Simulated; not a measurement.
# Mg2OsC6N6: a trial structure relaxed

The task: take a trial cell of Mg2OsC6N6 to zero force and stress.

Computed with an electronic-structure code (DFT PBE, scalar-relativistic, plane waves, PAW, unless a step's input says otherwise).

## 1. The system as given

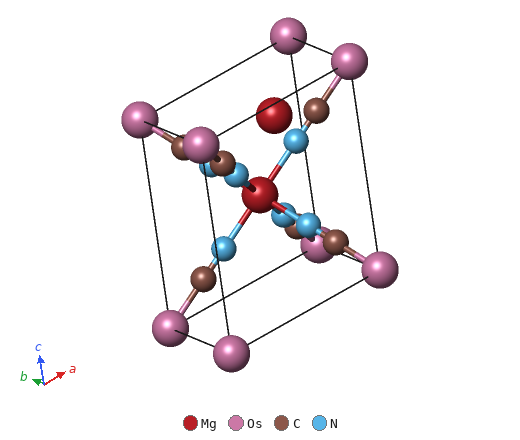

Start, viewed slightly off an axis; magnesium red, osmium pink, carbon brown, nitrogen blue. Atoms on the faces are drawn again on the opposite ones.

As a file:

```cif
data_structure
_symmetry_space_group_name_H-M 'F-43m'
_symmetry_Int_Tables_number 216
_cell_length_a 10.2820
_cell_length_b 10.2820
_cell_length_c 10.2820
_cell_angle_alpha 90.000
_cell_angle_beta 90.000
_cell_angle_gamma 90.000
_cell_volume 1087.01
loop_
_atom_site_label
_atom_site_type_symbol
_atom_site_symmetry_multiplicity
_atom_site_Wyckoff_symbol
_atom_site_fract_x
_atom_site_fract_y
_atom_site_fract_z
_atom_site_occupancy
Mg1 Mg 4 b 0.50000 0.00000 0.00000 1
Mg2 Mg 4 c 0.25000 0.25000 0.25000 1
Os1 Os 4 a 0.00000 0.00000 0.00000 1
C1 C 24 f 0.18440 0.00000 0.00000 1
N1 N 24 f 0.29819 0.00000 0.00000 1
```

A structure generator made this guess: cyanide-bridged rock-salt net of two metals, 1 guest cations a cell (F-43m, No. 216). Lengths come from tabulated atomic sizes and are only a guess.

## 2. Probe: one point on a coarse mesh

Input file input.yaml:

```yaml
crystal:
  lattice:
    - [0.0, 5.141, 5.141]
    - [5.141, 0.0, 5.141]
    - [5.141, 5.141, 0.0]
  atoms:
    - { symbol: Mg, position: [0.5, 0.5, 0.5] }
    - { symbol: Mg, position: [0.75, 0.75, 0.75] }
    - { symbol: Os, position: [0.0, 0.0, 0.0], spin: 1.0 }
    - { symbol: C, position: [0.81560008, 0.18439992, 0.18439992] }
    - { symbol: C, position: [0.18439992, 0.18439992, 0.81560008] }
    - { symbol: C, position: [0.81560008, 0.18439992, 0.81560008] }
    - { symbol: C, position: [0.18439992, 0.81560008, 0.81560008] }
    - { symbol: C, position: [0.81560008, 0.81560008, 0.18439992] }
    - { symbol: C, position: [0.18439992, 0.81560008, 0.18439992] }
    - { symbol: "N", position: [0.70180899, 0.29819101, 0.29819101] }
    - { symbol: "N", position: [0.29819101, 0.29819101, 0.70180899] }
    - { symbol: "N", position: [0.70180899, 0.29819101, 0.70180899] }
    - { symbol: "N", position: [0.29819101, 0.70180899, 0.70180899] }
    - { symbol: "N", position: [0.70180899, 0.70180899, 0.29819101] }
    - { symbol: "N", position: [0.29819101, 0.70180899, 0.29819101] }
basis:
  ecutwfc: 420
kpoints:
  mp_grid: { grid: [4, 4, 4] }
hamiltonian:
  xc: pbe
scf:
  occupations: { method: gaussian, width: 0.1 }
  lower_state_search: "off"
output:
  forces: true
  stress: true
  eigenvalues: true
  populations: true
magnetization:
  spin_polarized: true
```

On the command line:

```console
dft run input.yaml --threads 4 --pin off --max-ram 8192MiB --backend cpu --events-out ev --progress --plain --runs-dir out
```

Standard output (excerpt; [...] marks lines left out):

```text
[...]
SCF converged after 25 iterations
Magnetization: -0.1315 μB (44.9343 up, 45.0657 down)
Absolute magnetization: 0.7662 μB (∫|ρ↑−ρ↓|, with the PAW one-centre terms)
Spin contamination: 0.1854 ħ² per cell (⟨S²⟩ above its minimum at these occupations)
[...]
Free energy (F): -19038.023465 eV
[...]
E sigma→0 (E₀):  -19038.014753 eV
Entropy (-TS):   -0.017422 eV (-1.161 meV/atom)
Fermi energy:    1.499855 eV
[...]
--- Forces (eV/Å), atoms counted from 1 ---
  atom   1  Mg    -0.00000000    -0.00000000     0.00000000
  atom   2  Mg    -0.00000000     0.00000000    -0.00000000
  atom   3  Os    -0.00000000     0.00000000     0.00000000
[...]
       -0.000000       0.000000      10.394261
  P = ⅓ Tr σ = 10.3943 GPa (103.943 kbar)
--- Band table (eV; the first three rows and the last of 16) ---
[...]
--- Löwdin populations: 15 sites ---
  site symbol       q [e]    m [muB]
     0     Mg      8.4709    -0.0006
     1     Mg      8.7203    -0.4071
     2     Os     15.0839     0.1520
     3      C      4.1084    -0.0097
     4      C      4.1084    -0.0097
     5      C      4.1084    -0.0097
     6      C      4.1084    -0.0097
     7      C      4.1084    -0.0097
     8      C      4.1084    -0.0097
     9      N      5.3925     0.0314
    10      N      5.3925     0.0314
    11      N      5.3925     0.0314
    12      N      5.3925     0.0314
    13      N      5.3925     0.0314
    14      N      5.3925     0.0314
  spilling = 0.007991 (of n_electrons = 90.000000)
```

Wall time 13 s (4 threads of Intel Xeon at 2.70GHz, shared host); peak memory 0.84 GiB.

By site:

```
atom  moment in the atom's sphere (μB)  Löwdin electrons
 Mg1                              0.00              8.47
 Mg2                             -0.30              8.72
 Os3                              0.08             15.08
  C4                              0.00              4.11
  C5                              0.00              4.11
  C6                              0.00              4.11
  C7                              0.00              4.11
  C8                              0.00              4.11
  C9                              0.00              4.11
 N10                              0.01              5.39
 N11                              0.01              5.39
 N12                              0.01              5.39
 N13                              0.01              5.39
 N14                              0.01              5.39
 N15                              0.01              5.39
```

The Löwdin counts miss 0.72 of the 90 electrons, which the atomic orbitals do not span, so they are no charges.

The probe gives pressure 10.4 GPa, largest force 2.73 eV/Å, gap on this mesh none (metal). A cheap, loose relaxation comes first.

(Part 1 of 3 ends here.)
